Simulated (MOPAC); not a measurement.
# CH$_{6}$BNSeSi: geometry relaxation (part 1 of 4)

- system: CH$_{6}$BNSeSi, SMILES [SiH3]B1NC1[SeH]
- method: PM6, closed shell (MOPAC 23.2.5)

The atoms were displaced at random from an optimised geometry.

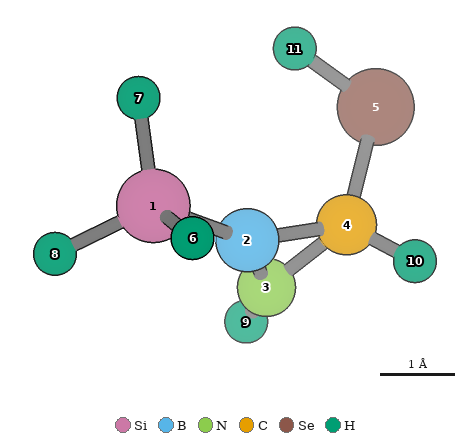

**Figure 1.** The input geometry (ball-and-stick view, seen at a tilt; atoms are numbered from 1 in the order of the input).

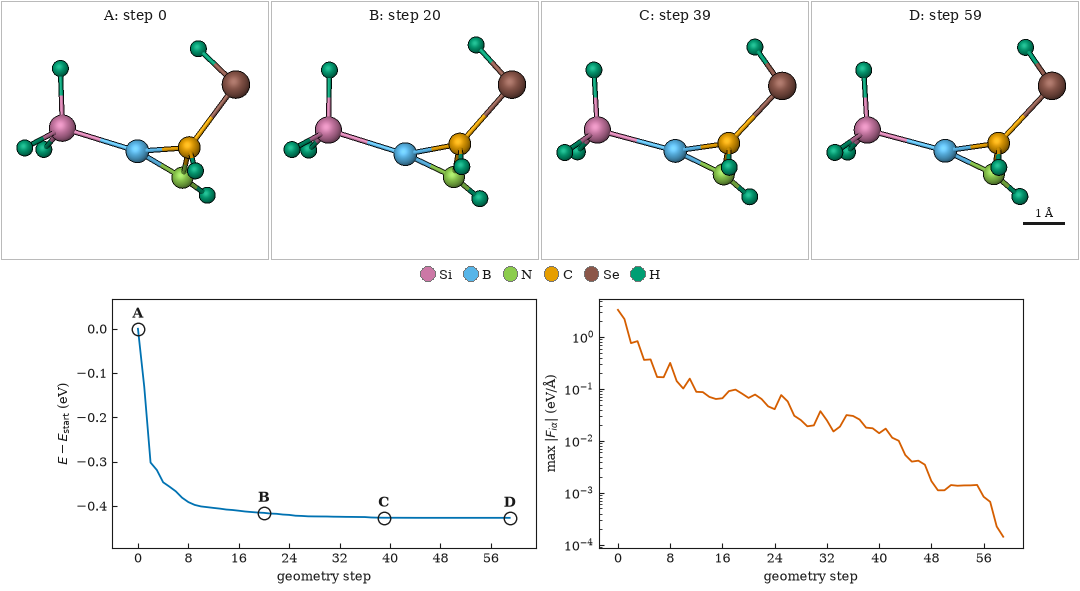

**Figure 2.** Frames of the relaxation (ball-and-stick view, seen at a tilt) above the curves, on which the letters mark them (steps are counted from 0).

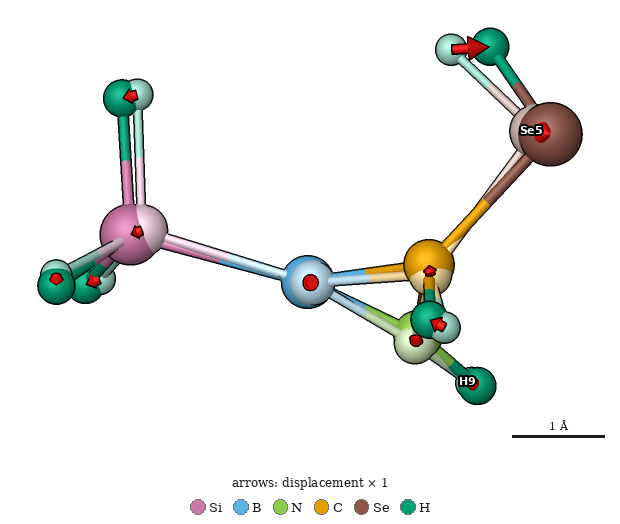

**Figure 3.** Start (faint) and end (solid) with the displacements as red arrows, at true length (ball-and-stick view, seen at a tilt). The two geometries are laid on each other by the best rigid fit. The energy falls by 0.427 eV in 59 geometry steps. Largest force component: 3.3 eV/Å at the start, 0.00014 eV/Å at the end. The largest move after the best rigid fit is that of H11, 0.43 Å. By element the largest moves are H 0.43 Å, Se 0.27 Å, B 0.18 Å, Si 0.14 Å, N 0.13 Å, C 0.12 Å. Among the contacts that change: B2–C4 1.556 → 1.666 Å, N3–C4 1.436 → 1.476 Å, Si1–B2 1.991 → 2.020 Å, B2–N3 1.340 → 1.358 Å. Among the angles that change: B2–C4–Se5 122.9° → 134.6°, Si1–B2–N3 149.6° → 158.2°, B2–C4–H10 123.7° → 116.4°. (Atoms are counted from 1 in the order of the input.)

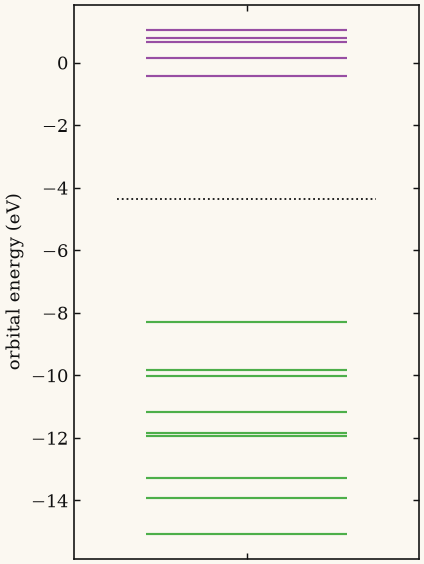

**Figure 4.** Orbital energies near the frontier; the dotted line parts filled from empty levels, and levels within 0.02 eV of each other stand side by side. Highest filled −8.29 eV, lowest empty −0.43 eV, 7.86 eV apart.

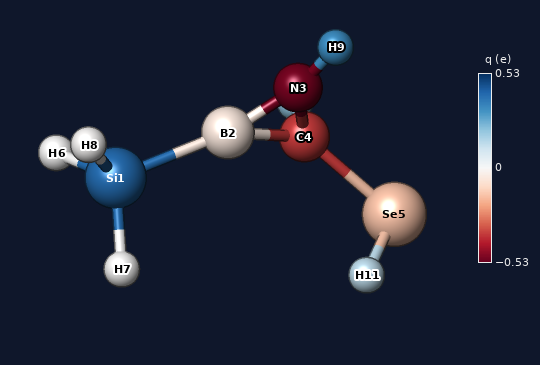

**Figure 5.** Mulliken charges, as the colour of each atom (ball-and-stick view, seen at a tilt; atoms are numbered from 1 in the order of the input). By element: Si +0.41, B −0.06, N −0.51, C −0.37, Se −0.15 and H −0.01 to +0.33 e.

The input that produced these results follows, with the program's output.

Input (input.mop)
```
PM6 GNORM=0.01 CYCLES=300 EF MULLIK DISP BONDS AUX(PRECISION=9) THREADS=1
CH6BNSeSi

Si    -1.875054     0.020167     0.606249
B      0.097680     0.181088     0.391861
N      1.333581    -0.094507     0.828984
C      1.350743     0.557364    -0.450114
Se     1.899135    -0.435000    -2.028056
H     -2.483063     1.355303     0.714075
H     -2.432966    -0.684497    -0.569733
H     -2.250434    -0.749979     1.833999
H      1.992611    -0.620380     1.375302
H      1.778443     1.558099    -0.482203
H      0.662270    -1.180302    -2.179676
```

Command:
```bash
mopac input.mop
```

Log
```
MOPAC v23.2.5
PM6 CALCULATION RESULTS

 *  PM6        - The PM6 Hamiltonian to be used
 *  EF         - USE EF ROUTINE FOR MINIMUM SEARCH
 *  THREADS=1  - MULTI-THREADING NOT USED
 *  CYCLES=    - DO A MAXIMUM OF 300 STEPS
 *  GNORM      - EXIT WHEN GRADIENT NORM DROPS BELOW 0.010
 *  AUX        - OUTPUT AUXILIARY INFORMATION
 *  DISP       - PRINT DISPERSION AND HYDROGEN BOND ENERGIES
 *  BONDS      - FINAL BOND-ORDER MATRIX TO BE PRINTED
 *  MULLIK     - THE MULLIKEN ANALYSIS TO BE PERFORMED
PM6 GNORM=0.01 CYCLES=300 EF MULLIK DISP BONDS AUX(PRECISION=9) THREADS=1
 CH6BNSeSi

   ATOM   CHEMICAL          X               Y               Z
  NUMBER   SYMBOL      (ANGSTROMS)     (ANGSTROMS)     (ANGSTROMS)

     1      Si         -1.87505400  *   0.02016700  *   0.60624900  *
     2       B          0.09768000  *   0.18108800  *   0.39186100  *
     3       N          1.33358100  *  -0.09450700  *   0.82898400  *
     4       C          1.35074300  *   0.55736400  *  -0.45011400  *
     5      Se          1.89913500  *  -0.43500000  *  -2.02805600  *
     6       H         -2.48306300  *   1.35530300  *   0.71407500  *
     7       H         -2.43296600  *  -0.68449700  *  -0.56973300  *
     8       H         -2.25043400  *  -0.74997900  *   1.83399900  *
     9       H          1.99261100  *  -0.62038000  *   1.37530200  *
    10       H          1.77844300  *   1.55809900  *  -0.48220300  *
    11       H          0.66227000  *  -1.18030200  *  -2.17967600  *

          CARTESIAN COORDINATES

    NO.       ATOM           X           Y           Z

     1        Si         -1.8751      0.0202      0.6062
     2         B          0.0977      0.1811      0.3919
     3         N          1.3336     -0.0945      0.8290
     4         C          1.3507      0.5574     -0.4501
     5        Se          1.8991     -0.4350     -2.0281
     6         H         -2.4831      1.3553      0.7141
     7         H         -2.4330     -0.6845     -0.5697
     8         H         -2.2504     -0.7500      1.8340
     9         H          1.9926     -0.6204      1.3753
    10         H          1.7784      1.5581     -0.4822
    11         H          0.6623     -1.1803     -2.1797

           Empirical Formula: C H6 N Si B Se  =    11 atoms

      MOLECULAR POINT GROUP   :   C1

      RHF CALCULATION, NO. OF DOUBLY OCCUPIED LEVELS = 14

          Geometry optimization using EF

          DIAGONAL MATRIX USED AS START HESSIAN

 CYCLE:     1 TIME:   0.004 TIME LEFT:  2.00D  GRAD.:   142.573 HEAT:  77.87707
 CYCLE:     2 TIME:   0.004 TIME LEFT:  2.00D  GRAD.:   119.383 HEAT:  74.85490
 CYCLE:     3 TIME:   0.004 TIME LEFT:  2.00D  GRAD.:    31.870 HEAT:  70.91069
 CYCLE:     4 TIME:   0.004 TIME LEFT:  2.00D  GRAD.:    31.148 HEAT:  70.52025
 CYCLE:     5 TIME:   0.004 TIME LEFT:  2.00D  GRAD.:    16.437 HEAT:  69.88161
 CYCLE:     6 TIME:   0.000 TIME LEFT:  2.00D  GRAD.:    14.987 HEAT:  69.65497
 CYCLE:     7 TIME:   0.004 TIME LEFT:  2.00D  GRAD.:    10.167 HEAT:  69.41301
 CYCLE:     8 TIME:   0.004 TIME LEFT:  2.00D  GRAD.:    10.082 HEAT:  69.08036
 CYCLE:     9 TIME:   0.000 TIME LEFT:  2.00D  GRAD.:    11.633 HEAT:  68.85098
 CYCLE:    10 TIME:   0.004 TIME LEFT:  2.00D  GRAD.:     7.864 HEAT:  68.70441
 CYCLE:    11 TIME:   0.004 TIME LEFT:  2.00D  GRAD.:     6.184 HEAT:  68.62477
 CYCLE:    12 TIME:   0.000 TIME LEFT:  2.00D  GRAD.:     7.432 HEAT:  68.58634
 CYCLE:    13 TIME:   0.004 TIME LEFT:  2.00D  GRAD.:     4.974 HEAT:  68.54673
 CYCLE:    14 TIME:   0.004 TIME LEFT:  2.00D  GRAD.:     3.929 HEAT:  68.51033
 CYCLE:    15 TIME:   0.000 TIME LEFT:  2.00D  GRAD.:     3.821 HEAT:  68.46347
 CYCLE:    16 TIME:   0.004 TIME LEFT:  2.00D  GRAD.:     3.656 HEAT:  68.43871
 CYCLE:    17 TIME:   0.004 TIME LEFT:  2.00D  GRAD.:     3.553 HEAT:  68.40194
 CYCLE:    18 TIME:   0.000 TIME LEFT:  2.00D  GRAD.:     3.753 HEAT:  68.36101
 CYCLE:    19 TIME:   0.004 TIME LEFT:  2.00D  GRAD.:     3.865 HEAT:  68.33345
 CYCLE:    20 TIME:   0.004 TIME LEFT:  2.00D  GRAD.:     3.920 HEAT:  68.30676
 CYCLE:    21 TIME:   0.000 TIME LEFT:  2.00D  GRAD.:     3.163 HEAT:  68.29029
 CYCLE:    22 TIME:   0.004 TIME LEFT:  2.00D  GRAD.:     3.302 HEAT:  68.25431
 CYCLE:    23 TIME:   0.004 TIME LEFT:  2.00D  GRAD.:     2.703 HEAT:  68.24067
 CYCLE:    24 TIME:   0.004 TIME LEFT:  2.00D  GRAD.:     2.862 HEAT:  68.20266
 CYCLE:    25 TIME:   0.000 TIME LEFT:  2.00D  GRAD.:     2.472 HEAT:  68.18418
 CYCLE:    26 TIME:   0.004 TIME LEFT:  2.00D  GRAD.:     3.309 HEAT:  68.14159
 CYCLE:    27 TIME:   0.004 TIME LEFT:  2.00D  GRAD.:     2.368 HEAT:  68.12975
 CYCLE:    28 TIME:   0.000 TIME LEFT:  2.00D  GRAD.:     1.856 HEAT:  68.10935
 CYCLE:    29 TIME:   0.004 TIME LEFT:  2.00D  GRAD.:     1.227 HEAT:  68.10456
 CYCLE:    30 TIME:   0.004 TIME LEFT:  2.00D  GRAD.:     1.134 HEAT:  68.10182
 CYCLE:    31 TIME:   0.000 TIME LEFT:  2.00D  GRAD.:     1.063 HEAT:  68.09970
 CYCLE:    32 TIME:   0.004 TIME LEFT:  2.00D  GRAD.:     1.818 HEAT:  68.09030
 CYCLE:    33 TIME:   0.004 TIME LEFT:  2.00D  GRAD.:     1.234 HEAT:  68.08681
 CYCLE:    34 TIME:   0.000 TIME LEFT:  2.00D  GRAD.:     0.838 HEAT:  68.08118
 CYCLE:    35 TIME:   0.004 TIME LEFT:  2.00D  GRAD.:     0.887 HEAT:  68.07904
 CYCLE:    36 TIME:   0.004 TIME LEFT:  2.00D  GRAD.:     1.481 HEAT:  68.07442
 CYCLE:    37 TIME:   0.000 TIME LEFT:  2.00D  GRAD.:     1.275 HEAT:  68.07178
 CYCLE:    38 TIME:   0.004 TIME LEFT:  2.00D  GRAD.:     1.642 HEAT:  68.04958
 CYCLE:    39 TIME:   0.004 TIME LEFT:  2.00D  GRAD.:     1.013 HEAT:  68.04093
 CYCLE:    40 TIME:   0.004 TIME LEFT:  2.00D  GRAD.:     0.981 HEAT:  68.03587
 CYCLE:    41 TIME:   0.000 TIME LEFT:  2.00D  GRAD.:     0.718 HEAT:  68.03490
 CYCLE:    42 TIME:   0.004 TIME LEFT:  2.00D  GRAD.:     0.900 HEAT:  68.03556
 CYCLE:    43 TIME:   0.004 TIME LEFT:  2.00D  GRAD.:     0.653 HEAT:  68.03387
 CYCLE:    44 TIME:   0.000 TIME LEFT:  2.00D  GRAD.:     0.450 HEAT:  68.03309
 CYCLE:    45 TIME:   0.004 TIME LEFT:  2.00D  GRAD.:     0.308 HEAT:  68.03153
 CYCLE:    46 TIME:   0.004 TIME LEFT:  2.00D  GRAD.:     0.196 HEAT:  68.03119
 CYCLE:    47 TIME:   0.000 TIME LEFT:  2.00D  GRAD.:     0.186 HEAT:  68.03115
 CYCLE:    48 TIME:   0.004 TIME LEFT:  2.00D  GRAD.:     0.154 HEAT:  68.03115
 CYCLE:    49 TIME:   0.004 TIME LEFT:  2.00D  GRAD.:     0.071 HEAT:  68.03116
 CYCLE:    50 TIME:   0.000 TIME LEFT:  2.00D  GRAD.:     0.046 HEAT:  68.03111
 CYCLE:    51 TIME:   0.004 TIME LEFT:  2.00D  GRAD.:     0.041 HEAT:  68.03109
 CYCLE:    52 TIME:   0.000 TIME LEFT:  2.00D  GRAD.:     0.067 HEAT:  68.03107
 CYCLE:    53 TIME:   0.004 TIME LEFT:  2.00D  GRAD.:     0.065 HEAT:  68.03108
 CYCLE:    54 TIME:   0.004 TIME LEFT:  2.00D  GRAD.:     0.083 HEAT:  68.03115
 CYCLE:    55 TIME:   0.000 TIME LEFT:  2.00D  GRAD.:     0.076 HEAT:  68.03116
 CYCLE:    56 TIME:   0.004 TIME LEFT:  2.00D  GRAD.:     0.056 HEAT:  68.03120
 CYCLE:    57 TIME:   0.004 TIME LEFT:  2.00D  GRAD.:     0.037 HEAT:  68.03114
 CYCLE:    58 TIME:   0.004 TIME LEFT:  2.00D  GRAD.:     0.029 HEAT:  68.03111
 CYCLE:    59 TIME:   0.000 TIME LEFT:  2.00D  GRAD.:     0.012 HEAT:  68.03104
 CYCLE:    60 TIME:   0.004 TIME LEFT:  2.00D  GRAD.:     0.008 HEAT:  68.03105

     GRADIENT =  0.00751 IS LESS THAN CUTOFF =  0.01000

 -------------------------------------------------------------------------------
 PM6 GNORM=0.01 CYCLES=300 EF MULLIK DISP BONDS AUX(PRECISION=9) THREADS=1
 CH6BNSeSi

     GEOMETRY OPTIMISED USING EIGENVECTOR FOLLOWING (EF).
     SCF FIELD WAS ACHIEVED

                              PM6 CALCULATION

          FINAL HEAT OF FORMATION =         68.03105 KCAL/MOL =     284.64192 KJ/MOL

          TOTAL ENERGY            =     -15005.69575 KCAL/MOL = ELECTRONIC ENERGY + CORE-CORE REPULSION
          ENERGY OF ATOMS         =      15074.22537 KCAL/MOL
                              SUM =         68.52962 KCAL/MOL
          DISPERSION ENERGY       =          0.00000 KCAL/MOL
          MM CORRECTION FOR >N-   =         -0.49857 KCAL/MOL
                              SUM =         68.03105 KCAL/MOL = FINAL HEAT OF FORMATION

          TOTAL ENERGY            =       -650.70855 EV
          ELECTRONIC ENERGY       =      -2257.76584 EV
          CORE-CORE REPULSION     =       1607.05728 EV
          COSMO AREA              =        155.28 SQUARE ANGSTROMS
          COSMO VOLUME            =        148.71 CUBIC ANGSTROMS

          GRADIENT NORM           =          0.00751          =       0.00226 PER ATOM
          IONIZATION POTENTIAL    =          8.289557 EV
          HOMO LUMO ENERGIES (EV) =         -8.290 -0.435
          NO. OF FILLED LEVELS    =         14
          MOLECULAR WEIGHT        =        149.9206         POINT GROUP:  C1

          MOLECULAR DIMENSIONS (Angstroms)

            Atom       Atom       Distance
            H     8   Se     5     6.04218
            H     9    H     7     4.49863
            H    11    H     6     3.07977

          SCF CALCULATIONS        =         62

          WALL-CLOCK TIME         =      0.172 SECONDS
          COMPUTATION TIME        =      0.171 SECONDS

   ATOM   CHEMICAL          X               Y               Z
  NUMBER   SYMBOL      (ANGSTROMS)     (ANGSTROMS)     (ANGSTROMS)

     1      Si         -1.99505939  *   0.08121400  *   0.71360940  *
     2       B          0.01393291  *   0.06791085  *   0.50227069  *
     3       N          1.31314519  *  -0.17215749  *   0.81674636  *
     4       C          1.27251425  *   0.45062371  *  -0.52033287  *
     5      Se          2.04558597  *  -0.37666003  *  -2.12159176  *
     6       H         -2.45709872  *   1.49453248  *   0.72340614  *
     7       H         -2.59088707  *  -0.65246253  *  -0.43429176  *
     8       H         -2.37977557  *  -0.58222302  *   1.98715599  *
     9       H          2.06308277  *  -0.47380309  *   1.38170654  *
    10       H          1.56480667  *   1.51008389  *  -0.56055722  *
    11       H          1.02446903  *  -1.42791160  *  -2.21806067  *

                             CARTESIAN COORDINATES

   1   Si       -1.995059385     0.081213996     0.713609400
   2    B        0.013932908     0.067910849     0.502270694
   3    N        1.313145185    -0.172157489     0.816746365
   4    C        1.272514252     0.450623708    -0.520332873
   5   Se        2.045585973    -0.376660030    -2.121591764
   6    H       -2.457098721     1.494532482     0.723406138
   7    H       -2.590887065    -0.652462525    -0.434291755
   8    H       -2.379775572    -0.582223020     1.987155988
   9    H        2.063082765    -0.473803091     1.381706537
  10    H        1.564806672     1.510083891    -0.560557216
  11    H        1.024469028    -1.427911595    -2.218060674

           Empirical Formula: C H6 N Si B Se  =    11 atoms

      MOLECULAR POINT GROUP   :   C1

                  EIGENVALUES
 -31.66035 -23.40178 -21.74992 -19.17604 -18.45949 -15.06134 -13.90826 -13.28220
 -11.93716 -11.86106 -11.17255 -10.01243  -9.84075  -8.28956  -0.43488   0.15815
   0.66012   0.80201   1.04543   1.13076   1.30037   2.07415   2.27347   2.61667
   2.90409   3.53435   3.99990   4.37697   4.39027   6.00002   6.61588

              NET ATOMIC CHARGES AND DIPOLE CONTRIBUTIONS

  ATOM NO.   TYPE          CHARGE      No. of ELECS.   s-Pop       p-Pop       d-Pop
    1         Si           0.272484        3.7275     1.23768     2.02164     0.46820
    2          B          -0.094752        3.0948     1.18456     1.91019
    3          N          -0.296943        5.2969     1.46135     3.83559
    4          C          -0.318829        4.3188     1.11611     3.20272
    5         Se          -0.087068        6.0871     1.98491     4.10216
    6          H           0.005018        0.9950     0.99498
    7          H           0.004218        0.9958     0.99578
    8          H           0.000214        0.9998     0.99979
    9          H           0.263752        0.7362     0.73625
   10          H           0.162194        0.8378     0.83781
   11          H           0.089711        0.9103     0.91029
 DIPOLE           X         Y         Z       TOTAL
 POINT-CHG.    -3.135    -0.229     1.593     3.524
 HYBRID         2.047    -0.452     0.387     2.132
 SUM           -1.087    -0.680     1.980     2.359

          ATOMIC ORBITAL ELECTRON POPULATIONS
```
